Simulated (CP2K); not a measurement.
**CH6OSn (SMILES O[CH2][SnH3]) at MNDO**

Aim: the vertical electron affinity of CH6OSn at MNDO, from 2 runs. 

The calculation is run with CP2K 2026.2.

5 further runs of the same task are left out: 2 that didn't finish, 3 set aside as unsound or not needed.

### Step 1. Starting point

CH6OSn: 9 atoms, total charge 0, spin state singlet. SMILES: `O[CH2][SnH3]`. Geometry: a GFN2-xTB relaxation, a rough one for these elements and not checked as a minimum. This is one conformer, not always the lowest.

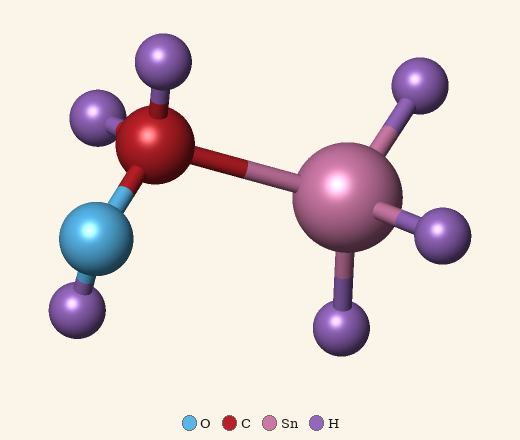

The structure, seen from a chosen angle (oxygen blue, carbon red, tin pink, hydrogen purple).

### Step 2. Energy and gradient at MNDO

The input, job.inp:

```
&GLOBAL
  PROJECT job
  RUN_TYPE ENERGY_FORCE
  PRINT_LEVEL MEDIUM
&END GLOBAL
&FORCE_EVAL
  METHOD QS
  &DFT
    CHARGE 0
    MULTIPLICITY 1
    &QS
      METHOD MNDO
      EPS_DEFAULT 1.0E-10
      &SE
        &COULOMB
          CUTOFF [angstrom] 50
          RC_RANGE [angstrom] 0
        &END COULOMB
        &EXCHANGE
          CUTOFF [angstrom] 50
          RC_RANGE [angstrom] 0
        &END EXCHANGE
      &END SE
    &END QS
    &POISSON
      PERIODIC NONE
      POISSON_SOLVER ANALYTIC
    &END POISSON
    &SCF
      SCF_GUESS ATOMIC
      EPS_SCF 1.0E-07
      MAX_SCF 40
      &OT ON
        MINIMIZER CG
        PRECONDITIONER FULL_ALL
      &END OT
      &OUTER_SCF
        EPS_SCF 1.0E-07
        MAX_SCF 8
      &END OUTER_SCF
    &END SCF
    &PRINT
      &MOMENTS
        PERIODIC F
        REFERENCE COM
        MAX_MOMENT 1
      &END MOMENTS
      &MO_CUBES
        NLUMO 3
        NHOMO -1
        WRITE_CUBE F
      &END MO_CUBES
      &HIRSHFELD OFF
      &END HIRSHFELD
    &END PRINT
  &END DFT
  &SUBSYS
    &CELL
      ABC [angstrom] 12 12 11.9
      PERIODIC NONE
    &END CELL
    &COORD
      UNIT bohr
      O     -2.6423851     2.1586153    -1.0495917
      C     -0.0560115     1.6550410    -1.0551853
      Sn     0.9977187    -1.5948344     1.3274570
      H     -3.5143993     0.8146609    -1.9087935
      H      0.8629056     3.3290927    -0.2961957
      H      0.6564531     1.3514565    -2.9703849
      H     -0.4447470    -4.2217049     0.2976130
      H      4.0930145    -2.2328248     1.3485275
      H      0.0474888    -1.2595025     4.3065347
    &END COORD
    &TOPOLOGY
      &CENTER_COORDINATES
      &END CENTER_COORDINATES
    &END TOPOLOGY
  &END SUBSYS
  &PRINT
    &FORCES ON
    &END FORCES
  &END PRINT
&END FORCE_EVAL
```

The run is started by

```console
$ OMP_NUM_THREADS=1 cp2k.psmp job.inp > job.out
```

The program printed:

```text
CP2K| version string:                                       CP2K version 2026.2
[...]
 GLOBAL| Method name                                                        CP2K
[...]
 GLOBAL| Run type                                                   ENERGY_FORCE
[...]
                             - Atoms:                                          9
[...]
                             - Spherical basis functions:                     18
[...]
 Number of electrons:                                                         20
[...]
     1 OT CG       0.15E+00    0.0     0.54111180       -18.9550112748 -1.90E+01
[...]
     5 OT CG       0.37E+00    0.0     0.00000003       -23.1311645253 -6.39E-13
  *** SCF run converged in     5 steps ***
  Core-core repulsion energy [eV]:                            979.78216524085042
  Core Hamiltonian energy [eV]:                              -980.15343319770579
  Two-electron integral energy [eV]:                        -1258.11945798289071
  Electronic energy [eV]:                                   -1609.21316218915103
  Total energy [eV]:                                         -629.43099694830073
  Atomic reference energy [eV]:                               628.81111002456316
  Heat of formation [kcal/mol]:                               -14.29493318780215
[...]
 SE_DIPOLE| Moment [Debye]         -0.37154174       0.35357615       1.13143282
 SE_DIPOLE| Derivative [a.u.]       0.00000000       0.00000000       0.00000000
 *** WARNING in qs_scf_post_se.F:140 :: Printing of MO cube files not ***
 *** implemented for Semi-Empirical method.                           ***
 ENERGY| Total FORCE_EVAL ( QS ) energy [hartree]            -23.131164525344296
 FORCES| Atomic forces [hartree/bohr]
 FORCES|   Atom     x               y               z               |f|
 FORCES|      1  4.37871275E-03 -1.82582915E-02 -1.15151899E-02   2.20258469E-02
 FORCES|      2 -2.36189904E-02 -1.62857487E-02  2.06847702E-02   3.53686590E-02
 FORCES|      3  1.61187427E-03 -1.05644803E-02  4.70734805E-04   1.06971011E-02
 FORCES|      4  1.55564809E-03  1.34675569E-02  7.26890934E-03   1.53828532E-02
 FORCES|      5  1.28930263E-02  1.19331274E-02  1.14551712E-02   2.09726155E-02
 FORCES|      6  7.69325626E-03 -9.25685590E-03 -1.26531427E-02   1.74636077E-02
 FORCES|      7  1.21986617E-02  2.22483940E-02  7.46872699E-03   2.64495797E-02
 FORCES|      8 -2.45271676E-02  7.38314943E-03 -1.06596597E-03   2.56364804E-02
 FORCES|      9  7.81497870E-03 -6.66851312E-04 -2.21140138E-02   2.34637634E-02
 FORCES| Sum     9.17668719E-16 -1.97758476E-16  1.42247325E-16
 FORCES| Total atomic force                                       9.49451733E-16
[...]
```

Wall time 1.9 s (1 thread of AMD EPYC 7R43 (Zen 3), shared host); peak memory 0.18 GiB.

### Step 3. The doublet anion, same level

The input, calc.inp:

```
&GLOBAL
    PROJECT calc
    RUN_TYPE ENERGY_FORCE
    PRINT_LEVEL MEDIUM
&END GLOBAL

&FORCE_EVAL
    METHOD QUICKSTEP
    &DFT
        CHARGE -1
        MULTIPLICITY 2
        SPIN_POLARIZED T
        ! Quickstep
        &QS
            METHOD MNDO
            EPS_DEFAULT 1.0E-10
            &SE
                &COULOMB
                    CUTOFF [angstrom] 50
                    RC_RANGE [angstrom] 0
                &END COULOMB
                &EXCHANGE
                    CUTOFF [angstrom] 50
                    RC_RANGE [angstrom] 0
                &END EXCHANGE
            &END SE
        &END QS
        ! cluster boundary conditions
        &POISSON
            PERIODIC NONE
            POISSON_SOLVER ANALYTIC
        &END POISSON
        &SCF
            SCF_GUESS ATOMIC
            EPS_SCF 1.0E-07
            MAX_SCF 150
            ADDED_MOS 4
            &DIAGONALIZATION
                ALGORITHM STANDARD
            &END DIAGONALIZATION
            &MIXING
                METHOD DIRECT_P_MIXING
                ALPHA 0.4
            &END MIXING
        &END SCF
        &PRINT
            &MOMENTS
                PERIODIC F
                REFERENCE COM
                MAX_MOMENT 1
            &END MOMENTS
            &MO ON
                ENERGIES T
                OCCUPATION_NUMBERS T
                NDIGITS 6
                &EACH
                    QS_SCF 0
                &END EACH
                ADD_LAST NUMERIC
            &END MO
            &HIRSHFELD OFF
            &END HIRSHFELD
        &END PRINT
    &END DFT
    &SUBSYS
        ! box in angstrom
        &CELL
            ABC [angstrom] 12 12 11.9
            PERIODIC NONE
        &END CELL
        &COORD
            UNIT bohr
            O     -2.6423851     2.1586153    -1.0495917
            C     -0.0560115     1.6550410    -1.0551853
            Sn     0.9977187    -1.5948344     1.3274570
            H     -3.5143993     0.8146609    -1.9087935
            H      0.8629056     3.3290927    -0.2961957
            H      0.6564531     1.3514565    -2.9703849
            H     -0.4447470    -4.2217049     0.2976130
            H      4.0930145    -2.2328248     1.3485275
            H      0.0474888    -1.2595025     4.3065347
        &END COORD
        &TOPOLOGY
            &CENTER_COORDINATES
            &END CENTER_COORDINATES
        &END TOPOLOGY
    &END SUBSYS
    ! extra output
    &PRINT
        &FORCES ON
        &END FORCES
    &END PRINT
&END FORCE_EVAL
```

The run is started by

```console
$ OMP_NUM_THREADS=1 cp2k.psmp calc.inp > calc.out
```

The program printed:

```text
CP2K| version string:                                       CP2K version 2026.2
[...]
 GLOBAL| Method name                                                        CP2K
[...]
 GLOBAL| Run type                                                   ENERGY_FORCE
[...]
                             - Atoms:                                          9
[...]
                             - Spherical basis functions:                     18
[...]
 Number of electrons:                                                         11
[...]
     1 P_Mix/Diag. 0.40E+00    0.0     0.46401117       -18.2626093537 -1.83E+01
[...]
    27 DIIS/Diag.  0.98E-07    0.0     0.00000007       -23.1745291085 -3.30E-13
  *** SCF run converged in    27 steps ***
  Core-core repulsion energy [eV]:                            979.78216524085042
  Core Hamiltonian energy [eV]:                              -997.43484607966752
  Two-electron integral energy [eV]:                        -1225.91665285441218
  Electronic energy [eV]:                                   -1610.39317250687350
  Total energy [eV]:                                         -630.61100726602319
  Atomic reference energy [eV]:                               628.81111002456316
  Heat of formation [kcal/mol]:                               -41.50661971775230
[...]
 SE_DIPOLE| Moment [Debye]          0.21563906       0.08484467       1.08934477
 SE_DIPOLE| Derivative [a.u.]       0.00000000       0.00000000       0.00000000
 ENERGY| Total FORCE_EVAL ( QS ) energy [hartree]            -23.174529108488745
 FORCES| Atomic forces [hartree/bohr]
 FORCES|   Atom     x               y               z               |f|
 FORCES|      1 -1.67648144E-02 -7.35812974E-03 -1.78126589E-02   2.55439209E-02
 FORCES|      2 -1.22150901E-02 -1.67919749E-02  1.87538346E-02   2.79800851E-02
 FORCES|      3  2.75797056E-03 -5.00938111E-03 -2.11901784E-03   6.09840449E-03
 FORCES|      4  5.95712181E-03  1.13771679E-02  1.07991750E-02   1.67794347E-02
 FORCES|      5  1.24293233E-02  1.39726520E-02  9.43202628E-03   2.09448371E-02
 FORCES|      6  6.80503026E-03 -4.53495954E-03 -1.66574923E-02   1.85565715E-02
 FORCES|      7  7.67110854E-03  1.13730467E-02  6.78711323E-03   1.53054566E-02
 FORCES|      8 -1.15755050E-02  6.40193121E-04  1.75642440E-03   1.17254932E-02
 FORCES|      9  4.93485507E-03 -3.66861435E-03 -1.09394044E-02   1.25491870E-02
 FORCES| Sum    -2.01227923E-16  6.93889390E-17 -4.51028104E-16
 FORCES| Total atomic force                                       4.98732245E-16
[...]
```

Wall time 1.3 s (1 thread of AMD EPYC 7R43 (Zen 3), shared host); peak memory 0.18 GiB.

### Step 4. Results

Level: MNDO.

| quantity | value |
| --- | --- |
| singlet CH6OSn: total energy | -23.13116 Eh |
| singlet CH6OSn: dipole moment | 1.24 D |
| singlet CH6OSn: heat of formation at this unrelaxed shape | -14.3 kcal/mol |
| singlet CH6OSn: largest force on an atom | 1.819 eV/Å |
| doublet anion: total energy | -23.17453 Eh |
| doublet anion: HOMO energy (highest over α and β) | -1.59 eV |
| doublet anion: LUMO energy (lowest over α and β) | 5.93 eV |
| doublet anion: heat of formation at this unrelaxed shape | -41.5 kcal/mol |
| doublet anion: largest force on an atom | 1.439 eV/Å |
| vertical electron affinity (to the doublet anion) | 1.180 eV |

**Reading.** At fixed nuclei the extra electron is bound by 1.18 eV (27 kcal/mol). The largest force (singlet CH6OSn) is 1.82 eV/Å: the shape isn't a stationary point for this species at this level. A minimal valence basis can't be trusted even for the sign of an electron affinity.
